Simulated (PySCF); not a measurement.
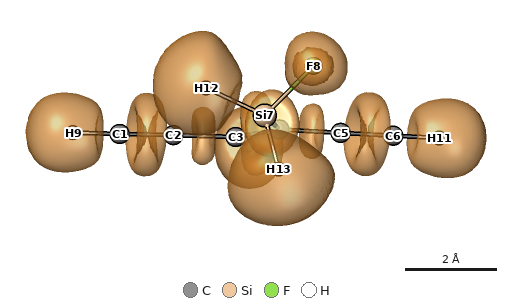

The picture shows: C6H5FSi (SMILES C#C/C=C(/C#C)[SiH2]F). Isosurface of the ELF at 0.8 (orange), seen from one side. Only the valence region is drawn (cores and ρ < 0.01 e/Å³ removed).

Geometry: GFN2-xTB.

Method: wB97X-D/def2-SVPD, SCF density, gas phase in PySCF.

```yaml
atoms:
  - { symbol: C, position_ang: [-2.7199, -1.4689, -0.5848] }
  - { symbol: C, position_ang: [-1.5314, -1.2972, -0.5149] }
  - { symbol: C, position_ang: [-0.1374, -1.1548, -0.4561] }
  - { symbol: C, position_ang: [0.4947, -0.0497, -0.0104] }
  - { symbol: C, position_ang: [1.9029, -0.0236, 0.0170] }
  - { symbol: C, position_ang: [3.1033, 0.0311, 0.0574] }
  - { symbol: Si, position_ang: [-0.3841, 1.4992, 0.6249] }
  - { symbol: F, position_ang: [0.4443, 2.7650, 0.0674] }
  - { symbol: H, position_ang: [-3.7582, -1.6057, -0.6447] }
  - { symbol: H, position_ang: [0.4322, -2.0117, -0.8015] }
  - { symbol: H, position_ang: [4.1510, 0.0726, 0.0846] }
  - { symbol: H, position_ang: [-1.7184, 1.6389, 0.0689] }
  - { symbol: H, position_ang: [-0.2836, 1.6055, 2.0745] }
```

What do the ELF domains correspond to?

Answer. The surface consists of five regions between bonded C–C atoms (shared pairs), one region between bonded C–Si atoms (shared pairs), five regions around hydrogen nuclei and one region wrapped around F (its lone pairs, merged into a ring or cap).

Values along some short contacts:
C–C (1.20 Å): the ELF peaks at about 0.90 between the atoms; a multiple bond. Si–F (1.61 Å): the ELF peaks at about 0.85 in the valence shell of F, 0.6 Å from its nucleus, and is about 0.50 at the midpoint.

The TDDFT wB97X-D/def2-SVPD run behind this (13 atoms in its input) took 29 s of wall time on one thread of Intel Xeon 6975P-C, with a peak memory of 0.88 GiB. The host was shared with other jobs.
